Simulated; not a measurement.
# 83SiO₂–17PbO (mol %) glass: pair distribution functions

An 83SiO₂–17PbO (mol %) glass at 3.48 g/cm³. 150 atoms were melted at 5000 K with the pair potential of Pedone and co-workers (2006) and cooled to 300 K at 50 K/ps; then Pb took the place of Sr. After that cell and atoms were relaxed with PBE. g(r) compares the number of pairs at each distance with that of a uniform spread of atoms; distances are smeared by 0.07 Å.

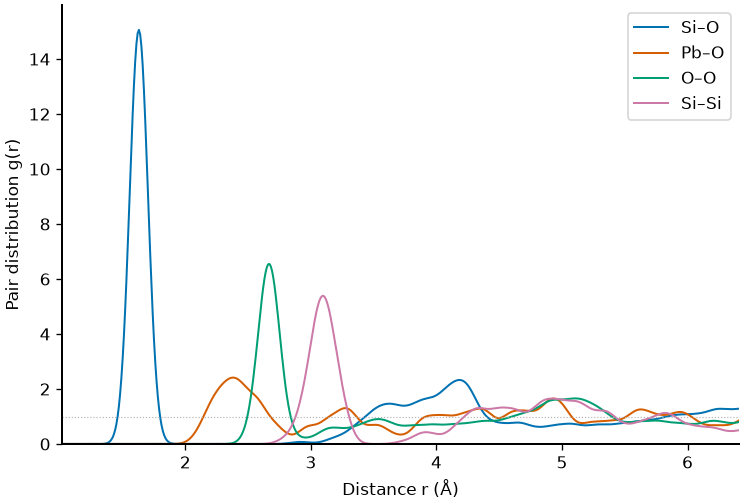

The Si–O bonds average 1.64 Å, with a spread of 0.02 Å, and no Si–O pair lies between 1.70 and 2.88 Å, so neighbours can be counted without a choice of cutoff: every Si atom has four. The first O–O peak is at 2.66 Å, 1.63 times the bond length; in a regular tetrahedron the edge is 1.63 times the distance from the centre to a corner. g(r) of Pb–O peaks at 2.4 Å. The first shell has no sharp end: counted to 2.9 Å, a Pb atom has 3.8 O neighbours on average, and 0.1 Å less or more makes that 3.7 or 4.2. The curves end at 6.4 Å, half the width of the periodic box.

Unless a measurement is named, the values are calculated.

Measured cost: 14 min on 8 threads of Arm Neoverse N1, shared host (cell relaxation, PBE, Si44Pb9O97, 150 atoms, k-mesh 1×1×1, cutoff 420 eV).
